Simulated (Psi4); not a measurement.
# AlH2Br (SMILES [H][Al]([H])[Br]): a chain of runs, part 2 of 2

Psi4 1.11. The steps go on from the part before.

### Step 3. Vibrational wavenumbers at PBEh-3c/def2-mSVP (density fitting) (run 2)

The input, job.in:

```
memory 1600 MB

molecule {
  0 1
  Al     0.090189     0.150890     0.000356
  H      1.658180     0.064058     0.015257
  H     -0.726831     1.491945    -0.019717
  Br    -1.066064    -1.780245     0.008300
  units angstrom
}

set {
  t                          400.0
  rotational_symmetry_number 2
}

energy_value, wavefunction = freq('pbeh-3c', return_wfn=True)
print_variables()
```

Launch:

```console
psi4 job.in job.out -n 1
```

job.out:

```text
Psi4 1.11 release

         ----------------------------------------------------------
                                   FINDIF
         ----------------------------------------------------------

  Using finite-differences of gradients to determine vibrational frequencies and
  normal modes. Resulting frequencies are only valid at stationary points.
    Generating geometries for use with 3-point formula.
    Displacement size will be 5.00e-03.
    Number of atoms is 4.
    Number of irreps is 1.
    Number of SALCs is 9.
    Translations projected? 1. Rotations projected? 0.
    Index of SALCs per irrep:
      1 :  0  1  2  3  4  5  6  7  8
    Number of SALCs per irrep:
      Irrep 1: 9
    Number of geometries (including reference) is 19.
    Number of displacements per irrep:
      Irrep 1: 18
 19 displacements needed ...

  //>>>>>>>>>>>>>>>>>>>>>>>>>>>>>>>>>>>//
  //    FiniteDifference Computations  //
  //<<<<<<<<<<<<<<<<<<<<<<<<<<<<<<<<<<<//

    -----------------------------------------------------------------------
                               Psi4 1.11 release

    h
    h
    h

    -----------------------------------------------------------------------

    Memory:     1.5 GiB
    Threads:    1
                ecpint, einsums, f̶o̶r̶t̶e̶, gauxc, gcp, g̶d̶m̶a̶, geometric, g̶p̶u̶_̶d̶f̶c̶c̶,
                i̶n̶t̶e̶g̶r̶a̶t̶o̶r̶x̶x̶, i̶p̶i̶, libefp, m̶d̶i̶, m̶p̶2̶d̶, m̶r̶c̶c̶, ooo,
                o̶p̶e̶n̶f̶e̶r̶m̶i̶o̶n̶p̶s̶i̶4̶, pcmsolver, p̶s̶i̶4̶f̶o̶c̶k̶c̶i̶, p̶s̶i̶x̶a̶s̶,
                p̶y̶e̶i̶n̶s̶u̶m̶s̶, r̶e̶s̶p̶, s̶i̶m̶i̶n̶t̶, s̶n̶s̶m̶p̶2̶,
                v̶2̶r̶d̶m̶_̶c̶a̶s̶s̶c̶f̶

gradient() will perform analytic gradient computation.

   => Loading Basis Set <=

    Name: DEF2-MSVP
    Role: ORBITAL
    Keyword: BASIS

   => PBEH3C: Empirical Dispersion <=

        s6 =       1.000000
        s8 =       0.000000
        a1 =       0.486000
        a2 =       4.500000

         ---------------------------------------------------------
                                   SCF
                              RKS Reference
                        1 Threads,   1525 MiB Core
         ---------------------------------------------------------

  ==> Geometry <==

    Molecular point group: c1
    Full point group: C1

    Geometry (in Bohr), charge = 0, multiplicity = 1:

       Center              X                  Y                   Z               Mass
    ------------   -----------------  -----------------  -----------------  -----------------
         AL           1.584632517199     2.646600525548    -0.010886947846    26.981538530000
         H            4.547706074382     2.482511826623     0.017271861149     1.007825032230
         H            0.040688478177     5.180827194724    -0.048819420363     1.007825032230
         BR          -0.600368984540    -1.002715735738     0.004125036494    78.918337600000

  Running in c1 symmetry.

  Rotational constants: A =      4.32866  B =      0.14873  C =      0.14379 [cm^-1]
  Rotational constants: A = 129770.08858  B =   4458.96227  C =   4310.83975 [MHz]
  Nuclear repulsion =  127.182451821001891

  Charge       = 0
  Multiplicity = 1
  Electrons    = 50
  Nalpha       = 25
  Nbeta        = 25

  ==> Algorithm <==

  SCF Algorithm Type is DF.
  DIIS enabled.
  MOM disabled.
  Fractional occupation disabled.
  Guess Type is SAD.
  Energy threshold   = 1.00e-08
  Density threshold  = 1.00e-08
  Integral threshold = 1.00e-12

  ==> Primary Basis <==

  Basis Set: DEF2-MSVP
    Blend: DEF2-MSVP
    Number of shells: 24
    Number of basis functions: 54
    Number of Cartesian functions: 58
    Spherical Harmonics?: true
    Max angular momentum: 2

  ==> DFT Potential <==

   => LibXC <=

    Version 7.1.2

   => Composite Functional: PBEH3C <=

    PBE Hybrid based 3C composite method with a small basis set, gCP and D3(BJ)

    Deriv               =              1
    GGA                 =           TRUE
    Meta                =          FALSE

    Exchange Hybrid     =           TRUE
    MP2 Hybrid          =          FALSE

   => Exchange Functionals <=

    0.5800     XC_GGA_X_PBE

   => Exact (HF) Exchange <=

    0.4200               HF

   => Correlation Functionals <=

    1.0000     XC_GGA_C_PBE

   => LibXC Density Thresholds  <==

    XC_GGA_C_PBE:  1.00E-12
    XC_GGA_X_PBE:  1.00E-15

   => Molecular Quadrature <=

    Radial Scheme          =       TREUTLER
    Pruning Scheme         =           NONE
    Nuclear Scheme         =       TREUTLER

    Blocking Scheme        =         OCTREE
    BS radius alpha        =              1
    Pruning alpha          =              1
    Radial Points          =             75
    Spherical Points       =            302
    Total Points           =          86794
    Total Blocks           =            714
    Max Points             =            256
    Max Functions          =             53
    Weights Tolerance      =       1.00E-15

   => Loading Basis Set <=

    Name: (DEF2-MSVP AUX)
    Role: JKFIT
    Keyword: DF_BASIS_SCF

  ==> Integral Setup <==

  DFHelper Memory: AOs need 0.011 GiB; user supplied 1.021 GiB.
  SCF_SUBTYPE=INCORE selected. In-core MEM_DF algorithm will be used.
  Using in-core AOs.

  ==> MemDFJK: Density-Fitted J/K Matrices <==

    J tasked:                   Yes
    K tasked:                   Yes
    wK tasked:                   No
    Memory [MiB]:              1045
    Algorithm:                 Core
    Schwarz Cutoff:           1E-12
    Mask sparsity (%):       0.8230
    Fitting Condition:        1E-10

   => Auxiliary Basis Set <=

[... 36 lines left out ...]
   @DF-RKS iter   6: -2816.36580076587234   -2.25213e-06   6.09186e-06 DIIS
[... 44 lines left out ...]
    Empirical Dispersion Energy =           0.0031155874265105
[... 189 lines left out ...]
   @DF-RKS iter   2: -2816.16208772167056   -7.44888e-02   1.99211e-02 ADIIS/DIIS
[... 24 lines left out ...]
    Nuclear Repulsion Energy =            127.1960268811404973
[... 138 lines left out ...]
    Weights Tolerance      =       1.00E-15
[... 30 lines left out ...]
   @DF-RKS iter   9: -2816.36580073902269   -2.68301e-11   7.94233e-09 DIIS
[... 38 lines left out ...]
 Dipole X            :         -3.8940795            4.1762572            0.2821777
[... 144 lines left out ...]
   @DF-RKS iter   5: -2816.36579831480185   -1.71808e-04   3.32437e-05 DIIS
[... 24 lines left out ...]
    DFT Exchange-Correlation Energy =     -64.1407926817902450
[... 158 lines left out ...]
   @DF-RKS iter   1: -2816.08753625500867   -1.62892e+00   2.37159e-02 ADIIS/DIIS
[... 21 lines left out ...]
  @DF-RKS Final Energy: -2816.36580077106419
[... 68 lines left out ...]
    Weights Tolerance      =       1.00E-15
[... 87 lines left out ...]
   @DF-RKS iter   9: -2816.36580083094350   -2.95586e-11   7.94418e-09 DIIS
[... 38 lines left out ...]
 Dipole X            :         -3.8949077            4.1757028            0.2807951
[... 128 lines left out ...]
   @DF-RKS iter   6: -2816.36580073565028   -2.25212e-06   6.09186e-06 DIIS
[... 24 lines left out ...]
    Empirical Dispersion Energy =           0.0031155927800356
[... 158 lines left out ...]
   @DF-RKS iter   2: -2816.16208920933059   -7.45143e-02   1.99213e-02 ADIIS/DIIS
[... 24 lines left out ...]
    Nuclear Repulsion Energy =            127.1945282480963755
[... 138 lines left out ...]
    Weights Tolerance      =       1.00E-15
[... 30 lines left out ...]
   @DF-RKS iter   9: -2816.36579896463172   -2.81943e-11   7.96863e-09 DIIS
[... 38 lines left out ...]
 Dipole X            :         -3.8993700            4.1784055            0.2790356
[... 144 lines left out ...]
   @DF-RKS iter   5: -2816.36579829429957   -1.72000e-04   3.32667e-05 DIIS
[... 24 lines left out ...]
    DFT Exchange-Correlation Energy =     -64.1407724252983371
[... 142 lines left out ...]
   @DF-RKS iter   2: -2816.16205520176527   -7.44603e-02   1.99215e-02 ADIIS/DIIS
[... 24 lines left out ...]
    Nuclear Repulsion Energy =            127.1791305465964825
[... 138 lines left out ...]
    Weights Tolerance      =       1.00E-15
[... 30 lines left out ...]
   @DF-RKS iter   9: -2816.36580078475390   -2.59206e-11   7.94700e-09 DIIS
[... 38 lines left out ...]
 Dipole X            :         -3.8949081            4.1757028            0.2807947
[... 128 lines left out ...]
   @DF-RKS iter   6: -2816.36580068989042   -2.25218e-06   6.09190e-06 DIIS
[... 24 lines left out ...]
    Empirical Dispersion Energy =           0.0031156363154746
[... 142 lines left out ...]
   @DF-RKS iter   3: -2816.36379247129616   -2.01819e-01   1.00460e-03 ADIIS/DIIS
[... 24 lines left out ...]
    One-Electron Energy =               -4174.4822703584513874
[... 157 lines left out ...]
                           Total Energy        Delta E     RMS |[F,P]|
[... 11 lines left out ...]
  Energy and wave function converged.
[... 38 lines left out ...]
 Dipole Y            :         -6.5052578            6.9740951            0.4688373
[... 144 lines left out ...]
   @DF-RKS iter   6: -2816.36579938438399   -2.24849e-06   6.09168e-06 DIIS
[... 24 lines left out ...]
    Empirical Dispersion Energy =           0.0031131609008351
[... 158 lines left out ...]
   @DF-RKS iter   2: -2816.16198381483673   -7.44013e-02   1.99230e-02 ADIIS/DIIS
[... 24 lines left out ...]
    Nuclear Repulsion Energy =            127.1702223871675557
[... 138 lines left out ...]
    Weights Tolerance      =       1.00E-15
[... 30 lines left out ...]
   @DF-RKS iter   9: -2816.36580078013822   -2.86491e-11   7.94750e-09 DIIS
[... 38 lines left out ...]
 Dipole X            :         -3.8949077            4.1757028            0.2807951
[... 144 lines left out ...]
   @DF-RKS iter   5: -2816.36579843819936   -1.71957e-04   3.32687e-05 DIIS
[... 44 lines left out ...]
    DFT Exchange-Correlation Energy =     -64.1407878434513350
[... 145 lines left out ...]
    Translational S                         41.405 [cal/(mol K)]      173.239 [J/(mol K)]       0.06598307 [mEh/K] (mol. weight = 107.9155 [u], P = 101325.00 [Pa])
[... 13 lines left out ...]
  Constant pressure heat capacity, Cp
    Electronic Cp                            0.000 [cal/(mol K)]        0.000 [J/(mol K)]       0.00000000 [mEh/K]
    Translational Cp                         4.968 [cal/(mol K)]       20.786 [J/(mol K)]       0.00791703 [mEh/K]
    Rotational Cp                            2.981 [cal/(mol K)]       12.472 [J/(mol K)]       0.00475022 [mEh/K]
    Vibrational Cp                           5.679 [cal/(mol K)]       23.760 [J/(mol K)]       0.00904956 [mEh/K]
  Total Cp                                  13.628 [cal/(mol K)]       57.017 [J/(mol K)]       0.02171681 [mEh/K]
  Correction Cp                              0.000 [cal/(mol K)]        0.000 [J/(mol K)]       0.00000000 [mEh/K]

  ==> Thermochemistry Energy Analysis <==

  Raw electronic energy, E_e
  Total E_e, Electronic energy at well bottom                                         -2816.36580086 [Eh]

  Zero-point vibrational energy, ZPVE = Sum_i omega_i / 2,  E_0 = E_e + ZPVE
    Vibrational ZPVE                         9.171 [kcal/mol]       38.373 [kJ/mol]       0.01461546 [Eh]        3207.722 [cm^-1]
  Correction ZPVE to E_e                     9.171 [kcal/mol]       38.373 [kJ/mol]       0.01461546 [Eh]        3207.722 [cm^-1]
  Total E_0, Enthalpy at 0 [K]                                                        -2816.35118540 [Eh]
  *** Absolute enthalpy, not an enthalpy of formation ***

  Thermal (internal) energy, E (includes ZPVE and finite-temperature corrections)
    Electronic contrib to E beyond E_e       0.000 [kcal/mol]        0.000 [kJ/mol]       0.00000000 [Eh]
    Translational contrib to E               1.192 [kcal/mol]        4.989 [kJ/mol]       0.00190009 [Eh]
    Rotational contrib to E                  1.192 [kcal/mol]        4.989 [kJ/mol]       0.00190009 [Eh]
    Vibrational contrib to E                10.144 [kcal/mol]       42.441 [kJ/mol]       0.01616490 [Eh]
  Correction E                              12.528 [kcal/mol]       52.418 [kJ/mol]       0.01996507 [Eh]
  Total E, Thermal (internal) energy at  400.00 [K]                                   -2816.34583579 [Eh]

  Enthalpy, H_trans = E_trans + k_B * T = E_trans + P * V
    Electronic contrib to H beyond E_e       0.000 [kcal/mol]        0.000 [kJ/mol]       0.00000000 [Eh]
    Translational contrib to H               1.987 [kcal/mol]        8.314 [kJ/mol]       0.00316681 [Eh]
    Rotational contrib to H                  1.192 [kcal/mol]        4.989 [kJ/mol]       0.00190009 [Eh]
    Vibrational contrib to H                10.144 [kcal/mol]       42.441 [kJ/mol]       0.01616490 [Eh]
  Correction H                              13.323 [kcal/mol]       55.744 [kJ/mol]       0.02123179 [Eh]
  Total H, Enthalpy at  400.00 [K]                                                    -2816.34456907 [Eh]
  *** Absolute enthalpy, not an enthalpy of formation ***

  Gibbs free energy, G = H - T * S
    Electronic contrib to G beyond E_e       0.000 [kcal/mol]        0.000 [kJ/mol]       0.00000000 [Eh]
    Translational contrib to G             -14.575 [kcal/mol]      -60.981 [kJ/mol]      -0.02322642 [Eh]
    Rotational contrib to G                 -7.560 [kcal/mol]      -31.630 [kJ/mol]      -0.01204728 [Eh]
    Vibrational contrib to G                 8.702 [kcal/mol]       36.409 [kJ/mol]       0.01386748 [Eh]
  Correction G                             -13.433 [kcal/mol]      -56.202 [kJ/mol]      -0.02140621 [Eh]
  Total G, Gibbs energy at  400.00 [K]                                                -2816.38720707 [Eh]
  *** Absolute Gibbs energy, not a free energy of formation ***

  Variable Map:
  ----------------------------------------------------------------------------
  "CURRENT ENERGY"                      =>   -2816.365800860180
  "CURRENT REFERENCE ENERGY"            =>   -2816.365800860180
  "DD SOLVATION ENERGY"                 =>       0.000000000000
  "DFT FUNCTIONAL TOTAL ENERGY"         =>   -2816.368916447607
  "DFT TOTAL ENERGY"                    =>   -2816.365800860180
  "DFT VV10 ENERGY"                     =>       0.000000000000
  "DFT XC ENERGY"                       =>     -64.140783865415
  "DISPERSION CORRECTION ENERGY"        =>      -0.000907216773
  "ENTHALPY"                            =>   -2816.344569068124
  "ENTHALPY CORRECTION"                 =>       0.021231792056
  "FINDIF NUMBER"                       =>      19.000000000000
  "GIBBS FREE ENERGY"                   =>   -2816.387207074115
  "GIBBS FREE ENERGY CORRECTION"        =>      -0.021406213935
  "GRID ELECTRONS ALPHA"                =>      24.999998662313
  "GRID ELECTRONS BETA"                 =>      24.999998662313
  "GRID ELECTRONS TOTAL"                =>      49.999997324627
  "NUCLEAR REPULSION ENERGY"            =>     127.182451821002
  "ONE-ELECTRON ENERGY"                 =>   -4174.487101976340
  "PBEH3C DISPERSION CORRECTION ENERGY" =>      -0.000907216773
  "PCM POLARIZATION ENERGY"             =>       0.000000000000
  "PE ENERGY"                           =>       0.000000000000
  "SCF ITERATION ENERGY"                =>   -2816.365800860180
  "SCF ITERATIONS"                      =>       9.000000000000
  "SCF TOTAL ENERGY"                    =>   -2816.365800860180
  "THERMAL ENERGY"                      =>   -2816.345835792320
  "THERMAL ENERGY CORRECTION"           =>       0.019965067860
  "TWO-ELECTRON ENERGY"                 =>    1295.076517573147
  "ZERO K ENTHALPY"                     =>   -2816.351185403904
  "ZPVE"                                =>       0.014615456276

  Array Variable Map:
  ----------------------------------------------------------------------------
  "-D GRADIENT"                         =>      -0.000648804541 ... -0.000003519713 4 by 3
  "CURRENT DIPOLE"                      =>       0.280794285868 ... -0.001921717309 1 by 3
  "CURRENT DIPOLE GRADIENT"             =>       1.244749489047 ... -0.334601354504 12 by 3
  "CURRENT GRADIENT"                    =>      -0.000015784997 ... -0.000000171212 4 by 3
  "CURRENT HESSIAN"                     =>       0.246404133959 ... 0.002663464907 12 by 12
  "DFT TOTAL GRADIENT"                  =>      -0.000015784997 ... -0.000000171212 4 by 3
  "DISPERSION CORRECTION GRADIENT"      =>       0.000005854452 ... 0.000000268928 4 by 3
  "PBEH-3C DIPOLE GRADIENT"             =>       1.244749489047 ... -0.334601354504 12 by 3
  "PBEH-3C TOTAL GRADIENT"              =>      -0.000015784997 ... -0.000000171212 4 by 3
  "PBEH-3C TOTAL HESSIAN"               =>       0.246404133959 ... 0.002663464907 12 by 12
  "PBEH3C DISPERSION CORRECTION GRADIENT" =>       0.000005854452 ... 0.000000268928 4 by 3
  "SCF DIPOLE"                          =>       0.280794285868 ... -0.001921717309 1 by 3
  "SCF TOTAL ENERGIES"                  =>   -2814.458880567444 ... -2816.365800860180 1 by 10
  "SCF TOTAL GRADIENT"                  =>      -0.000015784997 ... -0.000000171212 4 by 3

    Psi4 run time: 0:00:48.94

[set-up sections that repeat, and orbital energies of the middle runs, are left out above]
```

On the terminal:

```text
Warning: used thermodynamics relations inappropriate for low-frequency modes: ['428.6418' '512.6165' '610.8398']
```

Run time: 50 s. Hardware: 1 thread of Intel Xeon Platinum 8559C (Emerald Rapids), shared host; peak memory 0.39 GiB.

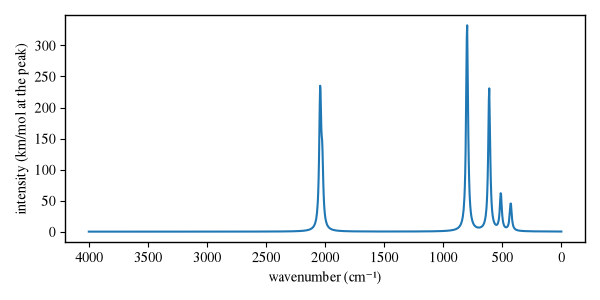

Harmonic infrared spectrum, unscaled, lines broadened by 10 cm⁻¹.

### Step 4. Summary of results

The summary covers parts 1 to 2.

| quantity | value |
| --- | --- |
| run 1, PBEh-3c/def2-mSVP: total energy at the end | -2816.36580 Eh |
| run 1, PBEh-3c/def2-mSVP: dipole moment | 1.39 D |
| run 1, PBEh-3c/def2-mSVP: HOMO energy | -9.16 eV |
| run 1, PBEh-3c/def2-mSVP: LUMO energy | -1.30 eV |
| run 1, PBEh-3c/def2-mSVP: HOMO–LUMO gap | 7.87 eV |
| run 2, PBEh-3c/def2-mSVP: lowest harmonic wavenumber | 429 cm⁻¹ |
| run 2, PBEh-3c/def2-mSVP: highest harmonic wavenumber | 2041 cm⁻¹ |
| run 2, PBEh-3c/def2-mSVP: zero-point energy | 38.4 kJ/mol |
| run 2, PBEh-3c/def2-mSVP: ideal-gas entropy at 400 K (symmetry number 2 as used) | 66.9 cal/(mol K) |

In words: The optimisation (run 1, PBEh-3c/def2-mSVP) took 6 steps and changed the energy by -0.039 eV. All 6 modes (run 2, PBEh-3c/def2-mSVP) are real, so the shape is a minimum at this level.
